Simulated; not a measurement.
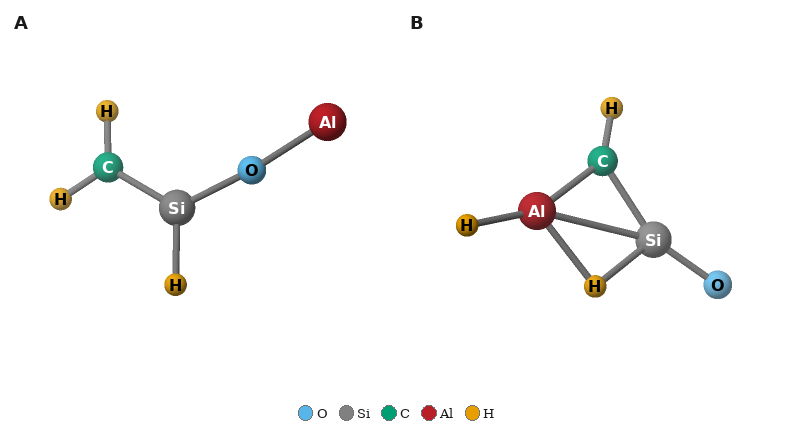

2 stationary structures of one formula. Geometries: PBE0-D4/def2-TZVP. Electronic energies: RHF-CCSD(T) (frozen core)/def2-TZVPP, without zero-point energy. No frequency run is at hand to confirm each as a minimum. Each is one conformer, not always the lowest.

Question: Which is lowest in energy, and by how much?

Answer: A is lowest (Cs); B lies 193.6 kJ/mol above it (Cs).

Run times: of two timed runs behind this (CCSD(T)/def2-TZVPP; inputs of 7 atoms), the shorter took 36 s of wall time and the longer 40 s, on 2 threads of Arm Neoverse V1. The hosts were shared, and the program was a development build.
